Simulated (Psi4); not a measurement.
# Run report: C2H6Zn, single-point calculation

System: C2H6Zn, SMILES [CH3][Zn][CH3].
Method: BP86/def2-TZVP, RKS (Psi4 1.11).

The geometry comes from this level: PBE0-D4/def2-TZVP.

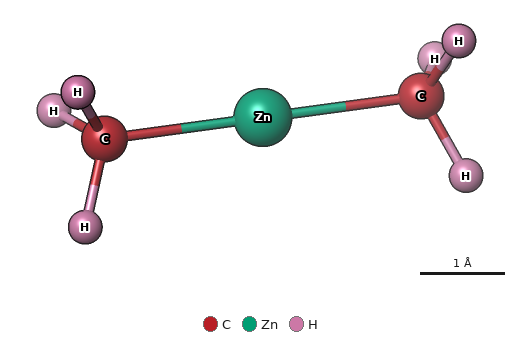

Figure 1. The structure (ball-and-stick view, seen at a tilt). Sticks mark near contacts. Bond lengths as drawn: C–H 1.09 Å and C–Zn 1.94 Å.

**Input (input.inp)**
```
memory 1600 mb

molecule molecule1 {
  0 1
  C     -0.934300     1.300600    -1.087000
  Zn     0.010100    -0.005000    -0.002000
  C      0.954000    -1.310800     1.083200
  H     -1.806900     0.853700    -1.571000
  H     -0.287700     1.703200    -1.871400
  H     -1.283400     2.139700    -0.479300
  H      0.467300    -2.288700     1.035600
  H      1.985500    -1.434900     0.742600
  H      0.983900    -1.004000     2.132200
  symmetry c1
}

set {
  basis def2-TZVP
  reference rks
  puream true
  scf_type pk
  dft_radial_points 75
  dft_spherical_points 302
}

E = energy('bp86')
```

Run as:
```bash
psi4 input.inp input.out -n 1
```

**Output**
```
Psi4 1.11 release

   => Loading Basis Set <=

    Name: DEF2-TZVP
    Role: ORBITAL
    Keyword: BASIS

         ---------------------------------------------------------
                                   SCF
                              RKS Reference
                        1 Threads,   1525 MiB Core
         ---------------------------------------------------------

  ==> Geometry <==

    Molecular point group: c1
    Full point group: C1

    Geometry (in Angstrom), charge = 0, multiplicity = 1:

       Center              X                  Y                   Z               Mass
    ------------   -----------------  -----------------  -----------------  -----------------
         C           -0.944315777860     1.305636262681    -1.085033045400    12.000000000000
         ZN           0.000084222140     0.000036262681    -0.000033045400    63.929142010000
         C            0.943984222140    -1.305763737319     1.085166954600    12.000000000000
         H           -1.816915777860     0.858736262681    -1.569033045400     1.007825032230
         H           -0.297715777860     1.708236262681    -1.869433045400     1.007825032230
         H           -1.293415777860     2.144736262681    -0.477333045400     1.007825032230
         H            0.457284222140    -2.283663737319     1.037566954600     1.007825032230
         H            1.975484222140    -1.429863737319     0.744566954600     1.007825032230
         H            0.973884222140    -0.998963737319     2.134166954600     1.007825032230

  Running in c1 symmetry.

  Rotational constants: A =      2.68073  B =      0.13301  C =      0.13301 [cm^-1]
  Rotational constants: A =  80366.13441  B =   3987.65379  C =   3987.64932 [MHz]
  Nuclear repulsion =  164.854528603375968

  Charge       = 0
  Multiplicity = 1
  Electrons    = 48
  Nalpha       = 24
  Nbeta        = 24

  ==> Algorithm <==

  SCF Algorithm Type is PK.
  DIIS enabled.
  MOM disabled.
  Fractional occupation disabled.
  Guess Type is SAD.
  Energy threshold   = 1.00e-06
  Density threshold  = 1.00e-06
  Integral threshold = 1.00e-12

  ==> Primary Basis <==

  Basis Set: DEF2-TZVP
    Blend: DEF2-TZVP
    Number of shells: 62
    Number of basis functions: 146
    Number of Cartesian functions: 163
    Spherical Harmonics?: true
    Max angular momentum: 3

  ==> DFT Potential <==

   => LibXC <=

    Version 7.1.2

   => Composite Functional: BP86 <=

    BP86 GGA Exchange-Correlation Functional

    Deriv               =              1
    GGA                 =           TRUE
    Meta                =          FALSE

    Exchange Hybrid     =          FALSE
    MP2 Hybrid          =          FALSE

   => Exchange Functionals <=

    1.0000     XC_GGA_X_B88

   => Correlation Functionals <=

    1.0000     XC_GGA_C_P86

   => LibXC Density Thresholds  <==

    XC_GGA_C_P86:  1.00E-15
    XC_GGA_X_B88:  1.00E-15

   => Molecular Quadrature <=

    Radial Scheme          =       TREUTLER
    Pruning Scheme         =           NONE
    Nuclear Scheme         =       TREUTLER

    Blocking Scheme        =         OCTREE
    BS radius alpha        =              1
    Pruning alpha          =              1
    Radial Points          =             75
    Spherical Points       =            302
    Total Points           =         195611
    Total Blocks           =           1508
    Max Points             =            256
    Max Functions          =            143
    Weights Tolerance      =       1.00E-15

  ==> Integral Setup <==

  Using in-core PK algorithm.
   Calculation information:
      Number of atoms:                   9
      Number of AO shells:              62
      Number of primitives:            113
      Number of atomic orbitals:       163
      Number of basis functions:       146

      Integral cutoff                 1.00e-12
      Number of threads:                 1

  Performing in-core PK
  Using 115165092 doubles for integral storage.
  We computed 1571776 shell quartets total.
  Whereas there are 1908081 unique shell quartets.

  ==> DiskJK: Disk-Based J/K Matrices <==

    J tasked:                  Yes
    K tasked:                   No
    wK tasked:                  No
    Memory [MiB]:             1029
    Schwarz Cutoff:          1E-12

  Cached 20.0% of DFT collocation blocks in 0.110 [GiB].

  Minimum eigenvalue in the overlap matrix is 1.5838585708E-03.
  Reciprocal condition number of the overlap matrix is 2.2707212048E-04.
    Using symmetric orthogonalization.

  ==> Pre-Iterations <==

  SCF Guess: Superposition of Atomic Densities via on-the-fly atomic UHF (no occupation information).

   -------------------------
    Irrep   Nso     Nmo
   -------------------------
     A        146     146
   -------------------------
    Total     146     146
   -------------------------

  ==> Iterations <==

                        Total Energy        Delta E     RMS |[F,P]|

   @RKS iter SAD: -1856.46278319457906   -1.85646e+03   0.00000e+00
   @RKS iter   1: -1856.38233268999852    8.04505e-02   2.97283e-02 ADIIS/DIIS
   @RKS iter   2: -1806.11007530346183    5.02723e+01   6.81470e-02 ADIIS/DIIS
   @RKS iter   3: -1858.82099843446645   -5.27109e+01   1.13342e-02 ADIIS/DIIS
   @RKS iter   4: -1859.17298317649056   -3.51985e-01   6.19426e-03 ADIIS/DIIS
   @RKS iter   5: -1859.48568494488063   -3.12702e-01   1.34000e-03 ADIIS/DIIS
   @RKS iter   6: -1859.50005692397531   -1.43720e-02   6.73357e-04 ADIIS/DIIS
   @RKS iter   7: -1859.50412683281911   -4.06991e-03   3.05010e-05 DIIS
   @RKS iter   8: -1859.50413647332311   -9.64050e-06   1.85494e-05 DIIS
   @RKS iter   9: -1859.50413752549844   -1.05218e-06   8.40206e-07 DIIS
   @RKS iter  10: -1859.50413753494627   -9.44783e-09   3.14890e-07 DIIS
  Energy and wave function converged.

  ==> Post-Iterations <==

   Electrons on quadrature grid:
      Ntotal   =   48.0000118316 ; deviation = 1.183e-05

    Orbital Energies [Eh]
    ---------------------

    Doubly Occupied:

       1A   -345.811676     2A    -41.674602     3A    -36.740976
       4A    -36.740976     5A    -36.738659     6A     -9.868656
       7A     -9.868646     8A     -4.617973     9A     -3.052759
      10A     -3.052759    11A     -3.046259    12A     -0.610037
      13A     -0.600298    14A     -0.422322    15A     -0.417762
      16A     -0.417761    17A     -0.413347    18A     -0.413346
      19A     -0.343776    20A     -0.343766    21A     -0.330284
      22A     -0.330273    23A     -0.283344    24A     -0.224505

    Virtual:

      25A     -0.019700    26A     -0.019697    27A     -0.012159
      28A      0.037265    29A      0.088046    30A      0.088051
      31A      0.095158    32A      0.111617    33A      0.111623
      34A      0.142584    35A      0.185497    36A      0.185501
      37A      0.201063    38A      0.202317    39A      0.202322
      40A      0.242439    41A      0.242450    42A      0.246606
      43A      0.259262    44A      0.304832    45A      0.304858
      46A      0.331653    47A      0.331701    48A      0.342852
      49A      0.390987    50A      0.435452    51A      0.435469
      52A      0.454909    53A      0.454924    54A      0.490303
      55A      0.544902    56A      0.625994    57A      0.663662
      58A      0.697240    59A      0.697275    60A      0.827974
      61A      0.828017    62A      0.913888    63A      0.918332
      64A      0.942576    65A      0.942583    66A      0.952934
      67A      0.953007    68A      1.166057    69A      1.166063
      70A      1.166674    71A      1.166692    72A      1.433617
      73A      1.442294    74A      1.446314    75A      1.446344
      76A      1.448953    77A      1.478930    78A      1.478931
      79A      1.485686    80A      1.485693    81A      1.648346
      82A      1.708789    83A      1.708800    84A      1.858266
      85A      1.885025    86A      1.885047    87A      1.978987
      88A      2.016165    89A      2.059023    90A      2.059046
      91A      2.085616    92A      2.085638    93A      2.129252
      94A      2.217476    95A      2.217501    96A      2.321441
      97A      2.321465    98A      2.321644    99A      2.321692
     100A      2.348777   101A      2.358487   102A      2.512653
     103A      2.512677   104A      2.520621   105A      2.520650
     106A      2.771869   107A      2.823082   108A      2.979403
     109A      2.979447   110A      3.077062   111A      3.077106
     112A      3.116692   113A      3.116728   114A      3.185228
     115A      3.185262   116A      3.209017   117A      3.244654
     118A      3.248338   119A      3.248391   120A      3.436031
     121A      3.436044   122A      3.481787   123A      3.481825
     124A      3.521314   125A      3.570964   126A      4.107042
     127A      4.107050   128A      4.137998   129A      4.151533
     130A      4.151572   131A      4.270489   132A      4.383385
     133A      4.664369   134A      4.664381   135A      4.855765
     136A      4.855768   137A      5.582829   138A      6.376446
     139A      6.376471   140A      6.387857   141A      6.387876
     142A      6.416771   143A      6.416771   144A      6.527042
     145A     21.857657   146A     21.984579

    Final Occupation by Irrep:
              A
    DOCC [    24 ]
    NA   [    24 ]
    NB   [    24 ]

  @RKS Final Energy: -1859.50413753494627

   => Energetics <=

    Nuclear Repulsion Energy =            164.8545286033759680
    One-Electron Energy =               -2916.5134368328172059
    Two-Electron Energy =                 976.6067951845595871
    DFT Exchange-Correlation Energy =     -84.4520244900646020
    Empirical Dispersion Energy =           0.0000000000000000
    VV10 Nonlocal Energy =                  0.0000000000000000
    Total Energy =                      -1859.5041375349462669

Computation Completed

Properties will be evaluated at   0.000000,   0.000000,   0.000000 [a0]

Properties computed using the SCF density matrix

 Multipole Moments:

 ------------------------------------------------------------------------------------
     Multipole            Electronic (a.u.)      Nuclear  (a.u.)        Total (a.u.)
 ------------------------------------------------------------------------------------

 L = 1.  Multiply by 2.5417464519 to convert [e a0] to [Debye]
 Dipole X            :          0.0017000           -0.0016201            0.0000798
 Dipole Y            :          0.0009037           -0.0008681            0.0000356
 Dipole Z            :         -0.0006068            0.0005930           -0.0000137
 Magnitude           :                                                    0.0000885

 ------------------------------------------------------------------------------------

	total time  =         14 seconds =       0.23 minutes

    Psi4 run time: 0:00:13.88
```

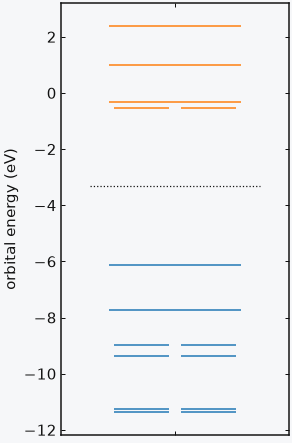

Figure 2. Orbital energies near the frontier; the dotted line parts filled from empty levels, and levels within 0.02 eV of each other stand side by side. Highest filled −6.11 eV, lowest empty −0.54 eV, 5.57 eV apart.

**Summary**

- outcome: converged
- total energy: −1859.504138 hartree
- basis functions: 146
- HOMO: −6.11 eV
- LUMO: −0.54 eV
- dipole moment: 0.00 D
- hardware: 1 thread of Intel Xeon (Granite Rapids), 12 GiB of memory available, shared host
- wall time: 15 s
- peak memory: 1.2 GiB
